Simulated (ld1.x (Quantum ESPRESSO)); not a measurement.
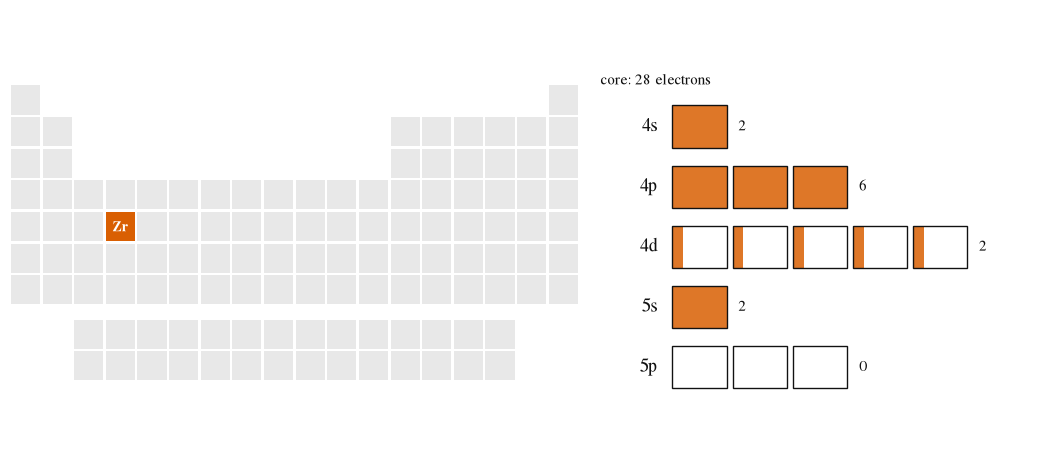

Figure 1. Left, the place of zirconium in the periodic table; right, the valence shells of the reference configuration: a box for each of the 2l + 1 orbitals, shaded by the share of the shell that is filled, with the electron count at the right.

# Zr: pseudopotential generation

System: zirconium (Zr, Z = 40), core [Ar] 3d10, reference valence 4s2 4p6 4d2 5s2 5p0, valence charge 12.
Method: ultrasoft potential, PW91, scalar-relativistic, made with ld1.x (Quantum ESPRESSO) 7.5.

**Input**
```
 &input
   title='Zr', zed=40., rel=1, dft='PW91', iswitch=3,
   config='[Kr] 4d2 5s2 5p0',
   nld=3, rlderiv=2.70, eminld=-6.0, emaxld=5.0, deld=0.02
 /
 &inputp
   pseudotype=3, tm=.true., lloc=-1, rcloc=2.35,
   nlcc=.true., new_core_ps=.true., rcore=1.70,
   file_pseudopw='Zr.UPF', file_wfcaegen='ae.wfc', file_wfcncgen='nc.wfc', file_beta='beta', file_chi='chi', file_wfcusgen='us.wfc'
 /
6
4S  1  0   2.00   0.00  1.55  1.95  0.0
5S  2  0   2.00   0.00  1.55  1.95  0.0
4P  2  1   6.00   0.00  2.15  2.36  0.0
5P  3  1   0.00   0.00  2.15  2.36  0.0
4D  3  2   2.00   0.00  2.25  2.50  0.0
4D  3  2   0.00   0.35  2.25  2.50  0.0
 &test
   configts(1)='4s2 4p6 4d2 5s2 5p0'
 /
```

**Input of the test run**
```
 &input
   title='Zr', zed=40., rel=1, dft='PW91', iswitch=2,
   config='[Kr] 4d2 5s2 5p0'
 /
 &test
   file_pseudo='Zr.UPF', nconf=8,
   configts(1)='4s2 4p6 4d2 5s2 5p0',
   configts(2)='4s2 4p6 4d2 5s1 5p0',
   configts(3)='4s2 4p6 4d2 5s0 5p0',
   configts(4)='4s2 4p6 4d1 5s0 5p0',
   configts(5)='4s2 4p6 4d1 5s2 5p1',
   configts(6)='4s2 4p6 4d3 5s1 5p0',
   configts(7)='4s2 4p5 4d2 5s2 5p0',
   configts(8)='4s2 4p6 4d2 5s1 5p1'
 /
```

Hardware: 1 CPU thread, shared host.

Command:
```bash
ld1.x < Zr.in > Zr.out
```

**Output**
```
     Program LD1 v.7.5
     --------------------------- All-electron run ----------------------------

     Zr
     scalar relativistic calculation

     atomic number is 40.00
     dft =PW91   lsd =0 sic =0 latt =0  beta=0.20 tr2=1.0E-14
     Exchange-correlation= PW91
                           (   1   4   2   2   0   0   0)
     mesh =1225 r(mesh) = 100.59681 a.u. xmin = -7.00 dx = 0.01250
     1 Ry =  13.60569312 eV, c = 137.03599908

     n l     nl                  e(Ry)          e(Ha)          e(eV)
     1 0     1S 1( 2.00)     -1310.3230      -655.1615    -17827.8530
     2 0     2S 1( 2.00)      -181.5634       -90.7817     -2470.2954
     2 1     2P 1( 6.00)      -161.9290       -80.9645     -2203.1566
     3 0     3S 1( 2.00)       -29.7510       -14.8755      -404.7836
     3 1     3P 1( 6.00)       -23.3543       -11.6771      -317.7513
     4 0     4S 1( 2.00)        -4.0097        -2.0048       -54.5541
     4 1     4P 1( 6.00)        -2.3888        -1.1944       -32.5013
     3 2     3D 1(10.00)       -12.8503        -6.4252      -174.8378
     4 2     4D 1( 2.00)        -0.2676        -0.1338        -3.6407
     5 0     5S 1( 2.00)        -0.3296        -0.1648        -4.4843
     5 1     5P 1( 0.00)        -0.1107        -0.0554        -1.5063

     final scf error:  7.2E-15 reached in  37 iterations

     Etot =   -7198.381200 Ry,   -3599.190600 Ha,  -97938.965584 eV

     Ekin =    7401.435125 Ry,    3700.717562 Ha,  100701.654979 eV
     Encl =  -17331.216126 Ry,   -8665.608063 Ha, -235803.208059 eV
     Eh   =    2960.520291 Ry,    1480.260146 Ha,   40279.930569 eV
     Exc  =    -229.120490 Ry,    -114.560245 Ha,   -3117.343073 eV

     normalization and overlap integrals

     s(1S/1S) =  1.000000  <r> =   0.0371  <r2> =    0.0019  r(max) =   0.0241
     s(2S/2S) =  1.000000  <r> =   0.1626  <r2> =    0.0312  r(max) =   0.1368
     s(2P/2P) =  1.000000  <r> =   0.1417  <r2> =    0.0245  r(max) =   0.1093
     s(3S/3S) =  1.000000  <r> =   0.4585  <r2> =    0.2411  r(max) =   0.4060
     s(3P/3P) =  1.000000  <r> =   0.4621  <r2> =    0.2489  r(max) =   0.4010
     s(4S/4S) =  1.000000  <r> =   1.2123  <r2> =    1.6674  r(max) =   1.0764
     s(4P/4P) =  1.000000  <r> =   1.3684  <r2> =    2.1511  r(max) =   1.1748
     s(3D/3D) =  1.000000  <r> =   0.4525  <r2> =    0.2477  r(max) =   0.3495
     s(4D/4D) =  1.000000  <r> =   2.2968  <r2> =    6.6216  r(max) =   1.6058
     s(5S/5S) =  1.000000  <r> =   3.7199  <r2> =   15.8291  r(max) =   3.1538
     s(5P/5P) =  1.000000  <r> =   5.1941  <r2> =   31.3982  r(max) =   4.1005

     ------------------------ End of All-electron run ------------------------

     --------------------- Generating US pseudopotential ---------------------

      Generating local potential from pseudized AE potential:
      Matching radius rcloc =   2.3500

      Local pseudo, rcloc= 2.366 Estimated cut-off energy=     4.43 Ry

      Computing core charge for nlcc:

       r > 1.71 : true rho core
      Core charge pseudized with two Bessel functions
      Integrated core pseudo-charge :   0.24

      Wfc   4S  rcut= 1.547  Using Troullier-Martins method
      Wfc-us  4S rcutus= 1.937  Estimated cut-off energy=    14.57 Ry

      Wfc   5S  rcut= 1.547  Using Troullier-Martins method
      Wfc-us  5S rcutus= 1.937  Estimated cut-off energy=    29.41 Ry

      Wfc   4P  rcut= 2.141  Using Troullier-Martins method
      Wfc-us  4P rcutus= 2.366  Estimated cut-off energy=    15.41 Ry

      Wfc   5P  rcut= 2.141  Using Troullier-Martins method
      Wfc-us  5P rcutus= 2.366  Estimated cut-off energy=    28.92 Ry

      Wfc   4D  rcut= 2.250  Using Troullier-Martins method
      Wfc-us  4D rcutus= 2.487  Estimated cut-off energy=    18.57 Ry

      Wfc   4D  rcut= 2.250  Using Troullier-Martins method
      Wfc-us  4D rcutus= 2.487  Estimated cut-off energy=    22.98 Ry

     ------------------- End of pseudopotential generation -------------------

     --------------------------- All-electron run ----------------------------

     Zr
     scalar relativistic calculation

     atomic number is 40.00
     dft =PW91   lsd =0 sic =0 latt =0  beta=0.20 tr2=1.0E-14
     Exchange-correlation= PW91
                           (   1   4   2   2   0   0   0)
     mesh =1225 r(mesh) = 100.59681 a.u. xmin = -7.00 dx = 0.01250
     1 Ry =  13.60569312 eV, c = 137.03599908

     n l     nl                  e(Ry)          e(Ha)          e(eV)
     1 0     1S 1( 2.00)     -1310.3230      -655.1615    -17827.8530
     2 0     2S 1( 2.00)      -181.5634       -90.7817     -2470.2954
     2 1     2P 1( 6.00)      -161.9290       -80.9645     -2203.1566
     3 0     3S 1( 2.00)       -29.7510       -14.8755      -404.7836
     3 1     3P 1( 6.00)       -23.3543       -11.6771      -317.7513
     4 0     4S 1( 2.00)        -4.0097        -2.0048       -54.5541
     4 1     4P 1( 6.00)        -2.3888        -1.1944       -32.5013
     3 2     3D 1(10.00)       -12.8503        -6.4252      -174.8378
     4 2     4D 1( 2.00)        -0.2676        -0.1338        -3.6407
     5 0     5S 1( 2.00)        -0.3296        -0.1648        -4.4843
     5 1     5P 1( 0.00)        -0.1107        -0.0554        -1.5063

     final scf error:  7.2E-15 reached in  37 iterations

     Etot =   -7198.381200 Ry,   -3599.190600 Ha,  -97938.965584 eV

     Ekin =    7401.435125 Ry,    3700.717562 Ha,  100701.654979 eV
     Encl =  -17331.216126 Ry,   -8665.608063 Ha, -235803.208059 eV
     Eh   =    2960.520291 Ry,    1480.260146 Ha,   40279.930569 eV
     Exc  =    -229.120490 Ry,    -114.560245 Ha,   -3117.343073 eV

     normalization and overlap integrals

     s(1S/1S) =  1.000000  <r> =   0.0371  <r2> =    0.0019  r(max) =   0.0241
     s(2S/2S) =  1.000000  <r> =   0.1626  <r2> =    0.0312  r(max) =   0.1368
     s(2P/2P) =  1.000000  <r> =   0.1417  <r2> =    0.0245  r(max) =   0.1093
     s(3S/3S) =  1.000000  <r> =   0.4585  <r2> =    0.2411  r(max) =   0.4060
     s(3P/3P) =  1.000000  <r> =   0.4621  <r2> =    0.2489  r(max) =   0.4010
     s(4S/4S) =  1.000000  <r> =   1.2123  <r2> =    1.6674  r(max) =   1.0764
     s(4P/4P) =  1.000000  <r> =   1.3684  <r2> =    2.1511  r(max) =   1.1748
     s(3D/3D) =  1.000000  <r> =   0.4525  <r2> =    0.2477  r(max) =   0.3495
     s(4D/4D) =  1.000000  <r> =   2.2968  <r2> =    6.6216  r(max) =   1.6058
     s(5S/5S) =  1.000000  <r> =   3.7199  <r2> =   15.8291  r(max) =   3.1538
     s(5P/5P) =  1.000000  <r> =   5.1941  <r2> =   31.3982  r(max) =   4.1005

     ------------------------ End of All-electron run ------------------------

     Computing logarithmic derivative in   2.69767

       Warning: n=1, l=0 expected 0 nodes, found 1
       Setting wfc to zero for this iteration
       (This warning will only be printed once per wavefunction)

       Warning: n=3, l=1 expected 1 nodes, found 2
       Setting wfc to zero for this iteration
       (This warning will only be printed once per wavefunction)

       Zero norm: self consistency problem; state:  5 (l=  1, j=0.0)
     Computing logarithmic derivative in   2.69767
     Computing the partial wave expansion
     R is outside the sphere for l=    0 j= 0.00
     R is outside the sphere for l=    0 j= 0.00
     R is outside the sphere for l=    1 j= 0.00
     R is outside the sphere for l=    1 j= 0.00
     R is outside the sphere for l=    2 j= 0.00
     R is outside the sphere for l=    2 j= 0.00

     ---------------------- Testing the pseudopotential ----------------------

     Zr
     scalar relativistic calculation

     atomic number is 40.00   valence charge is 12.00
     dft =PW91   lsd =0 sic =0 latt =0  beta=0.20 tr2=1.0E-14
     mesh =1225 r(mesh) = 100.59681 xmin = -7.00 dx = 0.01250

     n l     nl             e AE (Ry)        e PS (Ry)    De AE-PS (Ry)
     1 0     4S   1( 2.00)       -4.00965       -4.11174        0.10208  !
     2 1     4P   1( 6.00)       -2.38880       -2.48655        0.09775  !
     3 2     4D   1( 2.00)       -0.26759       -0.34249        0.07490  !
     2 0     5S   1( 2.00)       -0.32959       -0.28529       -0.04430  !
     3 1     5P   1( 0.00)       -0.11071       -0.11071        0.00000

     eps = 2.1E-15  iter = 40

     Etot =   -7198.381200 Ry,   -3599.190600 Ha,  -97938.965584 eV
     Etotps =   -94.318180 Ry,     -47.159090 Ha,   -1283.264211 eV

     Ekin =      22.337288 Ry,      11.168644 Ha,     303.914282 eV
     Encl =    -174.950978 Ry,     -87.475489 Ha,   -2380.329322 eV
     Ehrt =      72.999283 Ry,      36.499642 Ha,     993.205847 eV
     Ecxc =     -11.729212 Ry,      -5.864606 Ha,    -159.584053 eV
     (Ecc =      -0.140139 Ry,      -0.070069 Ha,      -1.906683 eV)
     Epseu=      -2.974561 Ry,      -1.487280 Ha,     -40.470964 eV

     ---------------------- End of pseudopotential test ----------------------
```

**Output of the test run (extracts)**
```
     ---------------------- Testing the pseudopotential ----------------------

     Zr
     scalar relativistic calculation

     atomic number is 40.00   valence charge is 12.00
     dft =PW91   lsd =0 sic =0 latt =0  beta=0.20 tr2=1.0E-14
     mesh =1225 r(mesh) = 100.59681 xmin = -7.00 dx = 0.01250

     n l     nl             e AE (Ry)        e PS (Ry)    De AE-PS (Ry)
     1 0     4S   1( 2.00)       -4.00965       -4.11174        0.10208  !
     2 1     4P   1( 6.00)       -2.38880       -2.48655        0.09775  !
     3 2     4D   1( 2.00)       -0.26759       -0.34249        0.07490  !
     2 0     5S   1( 2.00)       -0.32959       -0.28529       -0.04430  !
     3 1     5P   1( 0.00)       -0.11071       -0.11071        0.00000

     eps = 5.1E-15  iter = 35

     Etot =   -7198.381200 Ry,   -3599.190600 Ha,  -97938.965584 eV
     Etotps =   -94.318180 Ry,     -47.159090 Ha,   -1283.264208 eV

     Ekin =      22.337288 Ry,      11.168644 Ha,     303.914284 eV
     Encl =    -174.950978 Ry,     -87.475489 Ha,   -2380.329321 eV
     Ehrt =      72.999283 Ry,      36.499642 Ha,     993.205846 eV
     Ecxc =     -11.729212 Ry,      -5.864606 Ha,    -159.584053 eV
     (Ecc =      -0.140139 Ry,      -0.070069 Ha,      -1.906683 eV)
     Epseu=      -2.974561 Ry,      -1.487280 Ha,     -40.470963 eV

     ---------------------- End of pseudopotential test ----------------------

     ---------------------- Testing the pseudopotential ----------------------

     Zr
     scalar relativistic calculation

     atomic number is 40.00   valence charge is 12.00
     dft =PW91   lsd =0 sic =0 latt =0  beta=0.20 tr2=1.0E-14
     mesh =1225 r(mesh) = 100.59681 xmin = -7.00 dx = 0.01250

     n l     nl             e AE (Ry)        e PS (Ry)    De AE-PS (Ry)
     1 0     4S   1( 2.00)       -4.50155       -4.55504        0.05349  !
     2 1     4P   1( 6.00)       -2.88100       -2.93189        0.05089  !
     3 2     4D   1( 2.00)       -0.73769       -0.77794        0.04024  !
     2 0     5S   1( 1.00)       -0.73487       -0.64554       -0.08933  !
     3 1     5P   1( 0.00)       -0.46341       -0.46341        0.00000

     eps = 8.1E-15  iter = 58

     Etot =   -7197.852784 Ry,   -3598.926392 Ha,  -97931.776119 eV
     Etotps =   -93.855275 Ry,     -46.927637 Ha,   -1276.966068 eV
     dEtot_ae =       0.528416 Ry
     dEtot_ps =       0.462905 Ry,   Delta E=       0.065511 Ry

     Ekin =      21.187410 Ry,      10.593705 Ha,     288.269404 eV
     Encl =    -169.666570 Ry,     -84.833285 Ha,   -2308.431284 eV
     Ehrt =      67.941724 Ry,      33.970862 Ha,     924.394240 eV
     Ecxc =     -11.444521 Ry,      -5.722261 Ha,    -155.710644 eV
     (Ecc =      -0.140139 Ry,      -0.070069 Ha,      -1.906683 eV)
     Epseu=      -1.873318 Ry,      -0.936659 Ha,     -25.487784 eV

     ---------------------- End of pseudopotential test ----------------------
```

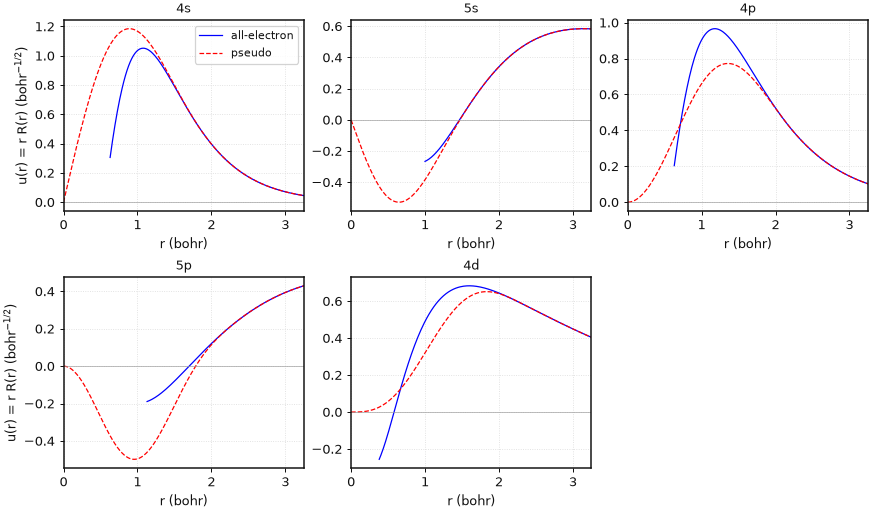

Figure 2. All-electron valence functions (solid) with their pseudo partners (dashed). The innermost oscillations of some all-electron curves aren't drawn. Reference configuration 4s2 4p6 4d2 5s2 5p0.

- Matching radii: 4s at 1.95 bohr; 5s at 1.95 bohr; 4p at 2.36 bohr; 5p at 2.36 bohr; 4d at 2.50 bohr. The curves merge smoothly, so the plot gives these only roughly.
- Nodes of the pseudo-waves: 4s has no node; 5s has a node at about 1.5 bohr; 4p has no node; 5p has a node at about 1.8 bohr; 4d has no node. A node in 5s and 5p is allowed, since a lower shell of the same l is also in the valence. The potential isn't sound: the pseudo-atom misses its own reference levels by up to 1.39 eV. In the spherical-Bessel test 4s stands at −2.219 Ry at the top cutoff of 400 Ry against −4.010 Ry all-electron and −4.112 Ry from the radial solver of ld1.x; 4p stands at −3.140 Ry at the top cutoff of 400 Ry against −2.389 Ry all-electron and −2.487 Ry from the radial solver of ld1.x; 4d stands at −0.282 Ry at the top cutoff of 400 Ry against −0.268 Ry all-electron and −0.342 Ry from the radial solver of ld1.x (1 more miss too). The test also has an s level at −6.0 Ry, far below the valence levels of the same l, which points to ghost states. No cutoff can be given, and the search for ghost states has no verdict.

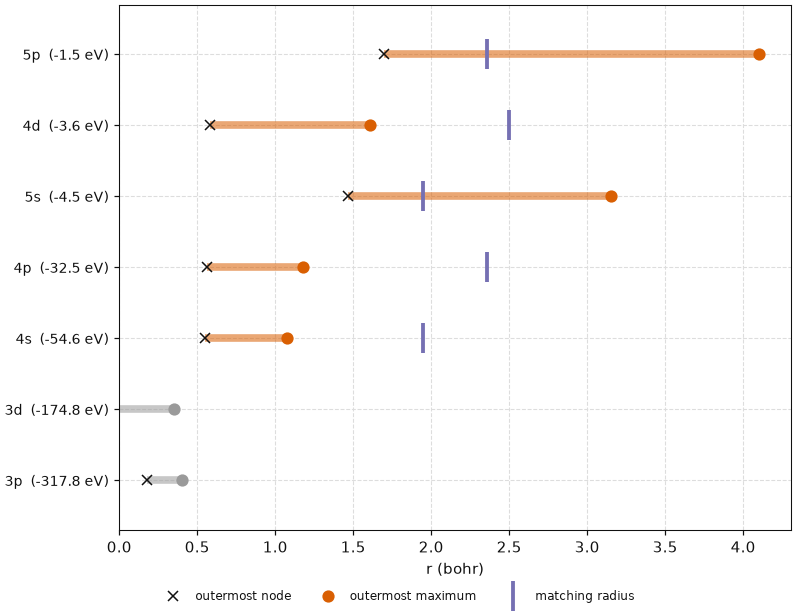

Figure 3. Outer shells of the all-electron reference atom: each bar runs from the outermost node (or the nucleus) to the outermost maximum of u(r); the tick is the radius chosen for the pseudo-wave. Shells without a tick have no pseudo-wave of their own. Levels, nodes and maxima are from ld1.x, scalar-relativistic.

- Radii against the shells: 4s: 1.95 bohr, outside the maximum; 4p: 2.36 bohr, outside the maximum; 5s: 1.95 bohr, between node and maximum; 4d: 2.50 bohr, outside the maximum; 5p: 2.36 bohr, between node and maximum.

**Summary**

- outcome: generated; the Bessel test doesn't meet the 4s level; the pseudo-atom misses its reference levels by up to 1.39 eV (4s); ld1.x warns of wrong node counts
- reference test: the pseudo-atom misses its own reference levels by up to 1.39 eV
- configuration tests: test run stopped at test 2 of 7 (negative rho)
- lowest eigenvalue of the overlap operator S in a Bessel basis (separate test): 0.029 (p channel)
- largest excitation error among the tests solved: +891 meV (all-electron minus pseudo) for 4s2 4p6 4d2 5s1 5p0
- range over which the phases arctan(r u′/u) at the test radius agree within 0.05 rad (a looser test near the poles than one of phase shifts): s: not judged, since its reference level lies on a steep step; p: nowhere near the reference energy; d: not judged, since its reference level lies on a steep step
- wall time: 1.4 s

**Remarks**

An excitation error of 891 meV in its own tests makes this a poorly transferable potential. The scattering phases part by more than π/2 and stay apart in p from about 0.8 Ry: a level there is either far displaced or one that only the pseudo-atom has. In the spherical-Bessel test 4s stands at −2.219 Ry at the top cutoff of 400 Ry against −4.010 Ry all-electron and −4.112 Ry from the radial solver of ld1.x; 4p stands at −3.140 Ry at the top cutoff of 400 Ry against −2.389 Ry all-electron and −2.487 Ry from the radial solver of ld1.x; 4d stands at −0.282 Ry at the top cutoff of 400 Ry against −0.268 Ry all-electron and −0.342 Ry from the radial solver of ld1.x (1 more miss too). The test also has an s level at −6.0 Ry, far below the valence levels of the same l, which points to ghost states. No cutoff can be given, and the search for ghost states has no verdict. ld1.x warns that it found 1 node in place of 0 for 4s and 2 nodes in place of 1 for 5p. It picks states by counting nodes, so it can end on another state than the one meant. In the reference test 4s misses its all-electron level by 0.102 Ry. The overlap operator is close to singular, which makes the set fragile in plane-wave runs.
